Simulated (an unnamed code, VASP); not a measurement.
# Cross-check of AlN (AlN(110)) between VASP and the unnamed code

One calculation is typed for both programs; each brings its own data sets. How far apart do they land? Of the first pair: The structure shown is the end of the VASP relaxation below. Valence electrons are named where the data sets of a main pair hold unlike numbers.

Program: the unnamed code. Level of theory: plane waves, with VASP 6.6.1 beside it; single point at PBEsol and band structure at PBEsol. Results are calculated unless marked as measured.

## (1) The starting structure

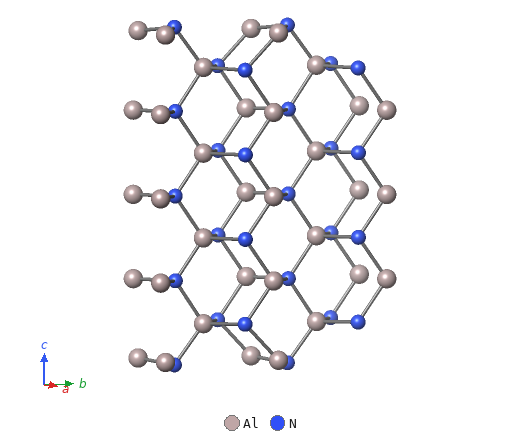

The cell as given, from the side, with the c axis up (aluminium light grey, nitrogen blue). 1×2×1 cells are drawn. Some periodic images of atoms are drawn too.

The cell holds 18 atoms: 9 Al and 9 N. Cell: a = 3.094 Å, b = 4.376 Å, c = 28.377 Å, α = 90.0°, β = 90.0°, γ = 90.0°. It derives from AlN. As first built, before any earlier steps moved the atoms (in the runner's words): 9 layers, cut at this functional's lattice. Vacuum lies along c.

Coordinates:

```
Al N
1.0
     3.09435    0.00000    0.00000
     0.00000    4.37607    0.00000
     0.00000    0.00000   28.37739
Al N
9 9
Direct
  0.00000 0.03919 0.28840
  0.50000 0.49659 0.33435
  0.00000 0.99661 0.39106
  0.50000 0.49552 0.44523
  0.00000 0.99606 0.50000
  0.50000 0.49552 0.55477
  0.00000 0.99661 0.60894
  0.50000 0.49659 0.66565
  0.00000 0.03919 0.71160
  0.00000 0.74319 0.33577
  0.50000 0.23903 0.28174
  0.00000 0.74603 0.44536
  0.50000 0.24769 0.39050
  0.00000 0.74603 0.55464
  0.50000 0.24626 0.50000
  0.00000 0.74319 0.66423
  0.50000 0.24769 0.60950
  0.50000 0.23903 0.71826
```

## (2) VASP: relaxation, PBEsol

This run makes the geometry at which the two programs are then compared.

Lines of VASP's logs that name or quote its potential files are left out.

INCAR reads:

```
SYSTEM = AlN
PREC = Normal
ENCUT = 440
EDIFF = 1E-05
NELM = 120
ISMEAR = 0
SIGMA = 0.03
LREAL = Auto
ALGO = Fast
GGA = PS
NBANDS = 54
LORBIT = 11
LWAVE = .FALSE.
LCHARG = .FALSE.
KPAR = 4
IBRION = 2
NSW = 60
ISIF = 2
EDIFFG = -0.03
POTIM = 0.4
MAXMIX = 40
IDIPOL = 3
LDIPOL = .TRUE.
DIPOL = 0.5 0.5 0.5
```

POSCAR reads:

```
AlN
1.0
    3.0943471961      0.0000000000      0.0000000000
    0.0000000000      4.3760677714      0.0000000000
    0.0000000000      0.0000000000     28.3773887844
Al N
9 9
Direct
    0.0000000000      0.0000000000      0.2819145900
    0.5000000000      0.5000000000      0.3364359400
    0.0000000000      0.0000000000      0.3909573000
    0.5000000000      0.5000000000      0.4454786500
    0.0000000000      0.0000000000      0.5000000000
    0.5000000000      0.5000000000      0.5545213500
    0.0000000000      0.0000000000      0.6090427000
    0.5000000000      0.5000000000      0.6635640600
    0.0000000000      0.0000000000      0.7180854100
    0.0000000000      0.7500000000      0.3364359400
    0.5000000000      0.2500000000      0.2819145900
    0.0000000000      0.7500000000      0.4454786500
    0.5000000000      0.2500000000      0.3909573000
    0.0000000000      0.7500000000      0.5545213500
    0.5000000000      0.2500000000      0.5000000000
    0.0000000000      0.7500000000      0.6635640600
    0.5000000000      0.2500000000      0.6090427000
    0.5000000000      0.2500000000      0.7180854100
```

KPOINTS reads:

```
Automatic mesh
0
Gamma
8 6 1
0 0 0
```

PAW data sets: Al and N (PBE family, release 64).

Launch:

```console
mpirun -np 4 vasp_std
```

Numbers of over 12 decimals in the logs are rounded to 6 here.

The log of the run:

```text
[banner, memory and clock lines left out]
running    4 mpi-ranks, on    1 nodes
 distrk:  each k-point on    1 cores,    4 groups
 distr:  one band on    1 cores,    1 groups

 POSCAR found type information on POSCAR AlN
 POSCAR found :  2 types and      18 ions
|                                                                             |
|               ----> ADVICE to this user running VASP <----                  |
|                                                                             |
|     You enforced a specific xc type in the INCAR file but a different       |
|     [... a line on the potential file left out ...]
|     I HOPE YOU KNOW WHAT YOU ARE DOING!                                     |
|                                                                             |

 LDA part: xc-table for (Slater+PW92), standard interpolation
 POSCAR, INCAR and KPOINTS ok, starting setup
 FFT: planning ... GRIDC
 FFT: planning ... GRID_SOFT
 FFT: planning ... GRID
 WAVECAR not read
 entering main loop
       N       E                     dE             d eps       ncg     rms          rms(c)
DAV:   1     0.413004307190E+03    0.41300E+03   -0.27568E+04  2176   0.968E+02
DAV:   2    -0.888001730251E+02   -0.50180E+03   -0.47965E+03  2904   0.240E+02
DAV:   3    -0.156266380254E+03   -0.67466E+02   -0.66645E+02  2640   0.908E+01
DAV:   4    -0.158551730157E+03   -0.22853E+01   -0.22798E+01  2760   0.200E+01
DAV:   5    -0.158613224028E+03   -0.61494E-01   -0.61465E-01  2864   0.300E+00    0.253E+01
RMM:   6    -0.135975962330E+03    0.22637E+02   -0.69386E+01  2160   0.252E+01    0.894E+00
RMM:   7    -0.135820408933E+03    0.15555E+00   -0.76040E+00  2160   0.105E+01    0.628E+00
RMM:   8    -0.135475093518E+03    0.34532E+00   -0.10443E+00  2160   0.351E+00    0.116E+00
RMM:   9    -0.135465691068E+03    0.94025E-02   -0.28056E-01  2239   0.157E+00    0.627E-01
RMM:  10    -0.135467445537E+03   -0.17545E-02   -0.75093E-02  2203   0.858E-01    0.360E-01
RMM:  11    -0.135470343823E+03   -0.28983E-02   -0.18077E-02  2160   0.504E-01    0.131E-01
RMM:  12    -0.135469920615E+03    0.42321E-03   -0.69377E-03  2236   0.249E-01    0.819E-02
RMM:  13    -0.135471748447E+03   -0.18278E-02   -0.34181E-03  2254   0.159E-01    0.536E-02
RMM:  14    -0.135472235601E+03   -0.48715E-03   -0.12073E-03  2254   0.819E-02    0.351E-02
RMM:  15    -0.135473234368E+03   -0.99877E-03   -0.32294E-04  2033   0.537E-02    0.122E-02
RMM:  16    -0.135473494214E+03   -0.25985E-03   -0.22131E-04  1922   0.327E-02    0.105E-02
RMM:  17    -0.135473672955E+03   -0.17874E-03   -0.65572E-05  1722   0.189E-02    0.855E-03
RMM:  18    -0.135473756623E+03   -0.83667E-04   -0.41719E-05  1598   0.126E-02    0.368E-03
RMM:  19    -0.135473865402E+03   -0.10878E-03   -0.11993E-05  1511   0.770E-03    0.267E-03
RMM:  20    -0.135473919888E+03   -0.54485E-04   -0.45105E-06  1297   0.472E-03    0.139E-03
RMM:  21    -0.135473963592E+03   -0.43704E-04   -0.44967E-06  1112   0.414E-03    0.771E-04
RMM:  22    -0.135473972332E+03   -0.87403E-05   -0.10939E-06   860   0.279E-03
   1 F= -.13547397E+03 E0= -.13547397E+03  d E =-.135474E+03
[... from here on, the cycles between the ionic steps are left out ...]
   2 F= -.13619022E+03 E0= -.13619022E+03  d E =-.716245E+00
   8 F= -.13638960E+03 E0= -.13638960E+03  d E =-.527127E-02
   9 F= -.13638960E+03 E0= -.13638960E+03  d E =-.527705E-02
  10 F= -.13639214E+03 E0= -.13639214E+03  d E =-.254035E-02
  11 F= -.13639266E+03 E0= -.13639266E+03  d E =-.305934E-02
  12 F= -.13639430E+03 E0= -.13639430E+03  d E =-.164076E-02
  13 F= -.13639573E+03 E0= -.13639573E+03  d E =-.307088E-02
  14 F= -.13639582E+03 E0= -.13639582E+03  d E =-.315986E-02
  15 F= -.13639664E+03 E0= -.13639664E+03  d E =-.823151E-03
  16 F= -.13639664E+03 E0= -.13639664E+03  d E =-.821623E-03
  17 F= -.13639669E+03 E0= -.13639669E+03  d E =-.496219E-04
  18 F= -.13639679E+03 E0= -.13639679E+03  d E =-.148700E-03
  19 F= -.13639689E+03 E0= -.13639689E+03  d E =-.244999E-03
 curvature:  -0.19 expect dE=-0.292E-04 dE for cont linesearch -0.410E-08
 trial: gam= 0.26772 g(F)=  0.155E-03 g(S)=  0.000E+00 ort = 0.456E-05 (trialstep = 0.119E+01)
 search vector abs. value=  0.226E-03
 bond charge predicted
       N       E                     dE             d eps       ncg     rms          rms(c)
DAV:   1    -0.136396985301E+03   -0.10577E-03   -0.15918E-02  2444   0.539E-01    0.281E-02
RMM:   2    -0.136396996147E+03   -0.10847E-04   -0.26414E-04  2160   0.654E-02    0.306E-02
RMM:   3    -0.136396989551E+03    0.65967E-05   -0.60025E-05  2064   0.293E-02
  20 F= -.13639699E+03 E0= -.13639699E+03  d E =-.102042E-03
 trial-energy change:   -0.000102  1 .order   -0.000103   -0.000185   -0.000021
 step:   1.3409(harm=  1.3409)  dis= 0.00202  next Energy=  -136.396992 (dE=-0.105E-03)
 reached required accuracy - stopping structural energy minimisation
```

From OUTCAR (step 2):

```text
ion  position               nearest neighbor table
   1  0.000  0.000  0.282-  10 1.89  11 1.89  11 1.89   2 3.09   2 3.09   2 3.09   2 3.09   3 3.09

  LATTYP: Found a simple orthorhombic cell.
 ALAT       =     3.0943471961
 B/A-ratio  =     1.4142135624
 C/A-ratio  =     9.1707190519

 Subroutine GETGRP returns: Found  4 space group operations
 (whereof  4 operations were pure point group operations)

The static configuration has the point symmetry C_2v.

 Found     20 irreducible k-points:

   k-points           NKPTS =     20   k-points in BZ     NKDIM =     20   number of bands    NBANDS=     54

   dimension x,y,z NGX =    16 NGY =   24 NGZ =  150
   dimension x,y,z NGXF=    32 NGYF=   48 NGZF=  300

   ENCUT  =  440.0 eV  32.34 Ry    5.69 a.u.   5.29  7.48 48.54*2*pi/ulx,y,z

   NELECT =      72.0000    total number of electrons

 k-points in reciprocal lattice and weights: Automatic mesh
   0.00000000  0.00000000  0.00000000       0.021
   0.12500000  0.00000000  0.00000000       0.042
   0.25000000  0.00000000  0.00000000       0.042
   0.37500000  0.00000000  0.00000000       0.042
   0.50000000  0.00000000  0.00000000       0.021
   0.00000000  0.16666667  0.00000000       0.042
   0.12500000  0.16666667  0.00000000       0.083
   0.25000000  0.16666667  0.00000000       0.083
   0.37500000  0.16666667  0.00000000       0.083
[...]
0.37500000  0.50000000  0.00000000       0.042
   0.50000000  0.50000000  0.00000000       0.021

 dipolmoment           0.000000      0.000000      0.000000 electrons x Angstroem

 average (electrostatic) potential at core
       1 -77.8061       2 -77.4526       3 -77.6278       4 -77.5426       5 -77.5709
       6 -77.5426       7 -77.6278       8 -77.4526       9 -77.8061      10 -66.3569
      11 -65.6897      12 -66.2450      13 -66.1743      14 -66.2450      15 -66.2225
      16 -66.3569      17 -66.1743      18 -65.6897

 E-fermi :   0.3903

 k-point     1 :       0.0000    0.0000    0.0000
  band No.  band energies     occupation
    ...
     32      -0.4449      2.00000
     33      -0.3459      2.00000
     34      -0.3166      2.00000
     35      -0.1232      2.00000
     36      -0.0837      2.00000
     37       2.9204      0.00000
     38       3.1305      0.00000
     39       3.2078      0.00000
     40       3.9912      0.00000
     41       4.6170      0.00000
    ...

 k-point     2 :       0.1250    0.0000    0.0000
  band No.  band energies     occupation
    ...
     32      -0.8247      2.00000
     33      -0.6739      2.00000
     34      -0.6304      2.00000
     35      -0.1283      2.00000
     36      -0.0679      2.00000
     37       3.3382      0.00000
     38       3.4479      0.00000
     39       3.8252      0.00000
     40       4.5104      0.00000
     41       4.9998      0.00000
    ...

 k-point     3 :       0.2500    0.0000    0.0000
  band No.  band energies     occupation
    ...
     32      -1.1935      2.00000
     33      -1.0586      2.00000
     34      -0.7508      2.00000
     35      -0.1046      2.00000
     36      -0.0304      2.00000
     37       3.9458      0.00000
     38       3.9840      0.00000
     39       4.7472      0.00000
     40       4.8063      0.00000
     41       5.0476      0.00000
    ...

  Total        1.9079678     -1.5805590     -2.1194005      0.0000000      0.0000000      0.0000000
  in kB        7.9552919     -6.5901575     -8.8368625      0.0000000      0.0000000      0.0000000
  external PRESSURE =      -2.4905760 kB  Pullay stress =       0.0000000 kB

  energy-cutoff  :      440.00
  volume of cell :      384.26
      direct lattice vectors                 reciprocal lattice vectors
     3.094347196  0.000000000  0.000000000     0.323169941  0.000000000  0.000000000
     0.000000000  4.376067771  0.000000000     0.000000000  0.228515657  0.000000000
     0.000000000  0.000000000 28.377388784     0.000000000  0.000000000  0.035239324

 POSITION                                       TOTAL-FORCE (eV/Angst)
 -----------------------------------------------------------------------------------
      0.00000      0.17149      8.18414        -0.000000     -0.008591      0.013770
      1.54717      2.17313      9.48789        -0.000000     -0.000669      0.005389
      0.00000      4.36122     11.09732        -0.000000      0.006811      0.002375
      1.54717      2.16843     12.63447        -0.000000      0.003810     -0.009230
      0.00000      4.35883     14.18869        -0.000000      0.004325     -0.000000
      1.54717      2.16843     15.74291        -0.000000      0.003810      0.009230
      3.09435      4.36122     17.28007         0.000000      0.006811     -0.002375
      1.54717      2.17313     18.88950        -0.000000     -0.000669     -0.005389
      0.00000      0.17149     20.19325        -0.000000     -0.008591     -0.013770
      0.00000      3.25225      9.52826        -0.000000     -0.000297     -0.000283
      1.54717      1.04599      7.99491        -0.000000      0.003426     -0.001076
      0.00000      3.26467     12.63812        -0.000000     -0.006092      0.003666
      1.54717      1.08389     11.08126        -0.000000     -0.004181      0.006211
      0.00000      3.26467     15.73927        -0.000000     -0.006092     -0.003666
      1.54717      1.07764     14.18869        -0.000000      0.007239     -0.000000
      0.00000      3.25225     18.84913        -0.000000     -0.000297      0.000283
      1.54717      1.08389     17.29613        -0.000000     -0.004181     -0.006211
      1.54717      1.04599     20.38248        -0.000000      0.003426      0.001076
 -----------------------------------------------------------------------------------
    total drift:                               -0.000000      0.023477     -0.000022

  FREE ENERGIE OF THE ION-ELECTRON SYSTEM (eV)
  ---------------------------------------------------
  free  energy   TOTEN  =      -136.3969895506 eV

  energy  without entropy=     -136.3969895506  energy(sigma->0) =     -136.39698955

 reached required accuracy - stopping structural energy minimisation

 vacuum level on the upper side and lower side of the slab         5.898         5.898

 total charge
# of ion       s       p       d       tot
------------------------------------------
    1        0.404   0.444   0.000   0.848
    2        0.368   0.445   0.000   0.814
    3        0.369   0.442   0.000   0.810
    4        0.370   0.444   0.000   0.814
    5        0.370   0.444   0.000   0.814
    6        0.370   0.444   0.000   0.814
    7        0.369   0.442   0.000   0.810
    8        0.368   0.445   0.000   0.814
    9        0.404   0.444   0.000   0.848
   10        1.229   2.598   0.000   3.826
   11        1.240   2.546   0.000   3.786
   12        1.224   2.600   0.000   3.825
   13        1.225   2.589   0.000   3.814
   14        1.224   2.600   0.000   3.825
   15        1.224   2.598   0.000   3.823
   16        1.229   2.598   0.000   3.826
   17        1.225   2.589   0.000   3.814
   18        1.240   2.546   0.000   3.786
--------------------------------------------------
tot         14.450  27.260   0.000  41.710

[... 3 further parts left out ...]
```

CONTCAR:

```
AlN
   1.00000000000000
     3.0943471961000002    0.0000000000000000    0.0000000000000000
     0.0000000000000000    4.3760677713999998    0.0000000000000000
     0.0000000000000000    0.0000000000000000   28.3773887844000008
  Al              N
     9     9
Direct
     0.0000000000000000    0.0391891940121101    0.2884033964160466
     0.5000000000000000    0.4965945962839239    0.3343466764458248
     0.0000000000000000    0.9966060757863499    0.3910619296980103
     0.5000000000000000    0.4955205233121991    0.4452303197796628
     0.0000000000000000    0.9960618297115049    0.5000000000000000
     0.5000000000000000    0.4955205233121991    0.5547696802203370
     1.0000000000000000    0.9966060757863499    0.6089380703019895
     0.5000000000000000    0.4965945962839239    0.6656533235541749
     0.0000000000000000    0.0391891940121101    0.7115966035839534
     0.0000000000000000    0.7431901997905235    0.3357692927939188
     0.5000000000000000    0.2390256359310624    0.2817350930097056
     0.0000000000000000    0.7460288943370942    0.4453588896429821
     0.5000000000000000    0.2476856722851527    0.3904959478285157
     0.0000000000000000    0.7460288943370942    0.5546411103570179
     0.5000000000000000    0.2462565868116639    0.5000000000000000
     0.0000000000000000    0.7431901997905235    0.6642307072060811
     0.5000000000000000    0.2476856722851527    0.6095040521714844
     0.5000000000000000    0.2390256359310624    0.7182649069902942
```

The gap is read on the k-mesh alone, so it is an upper bound where the band edges lie off the mesh. The run keeps the 4 symmetry operations of its start, so it cannot find a distortion of lower symmetry.

(Continued in part 2 of 3.)

[Lines on the potential files, build, host, timing and source positions are cut from VASP's logs without a mark.]

[Logs are printed without paths, hosts, clocks, repeated set-up lines and the standing remarks that a program may print on its own settings, such as how far it seeks lower states.]

[Hosts, paths, dates, database ids (printed as entryN), source tags and the programs' standing remarks are cut or masked in the printed files.]
